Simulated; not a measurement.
The protactinium ion Pa⁺; electrons: [Rn] 5f2 7s2 (high spin). Computed with the in-house radial solver: scalar-relativistic Kohn-Sham, PBE, spin-polarised, spherical densities, finite nucleus.

```
Z 91
configuration [Hg] 5f2 6p3 6p3 7s2
relativity scalar-relativistic
functional pbe,pbe
spin polarised
nucleus finite rms 5.6995 fm
c 137.035999084
```

Wanted: the number of electrons inside radius r (solid) and the radial density 4πr²ρ (dashed).

The count levels off at 90 electrons. Half of them lie within 0.341 bohr, 90 % within 1.46 bohr and 99 % within 3.89 bohr. The radial density has minima at 0.0176, 0.0761 and 0.212 bohr, where the count stands at 1.8, 10.9 and 30.0; these part the shells that the density resolves.

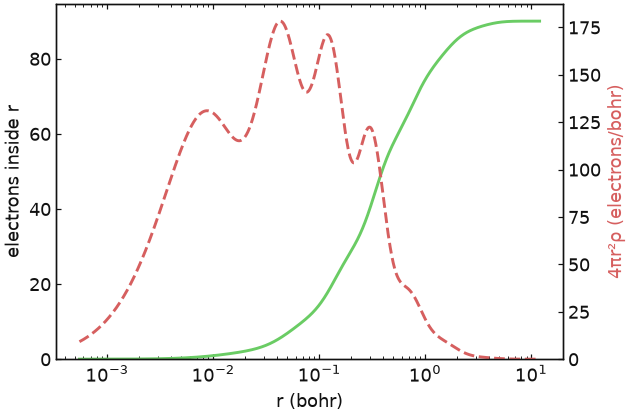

The run behind this took 0.45 s of wall time on one thread (processor not recorded).
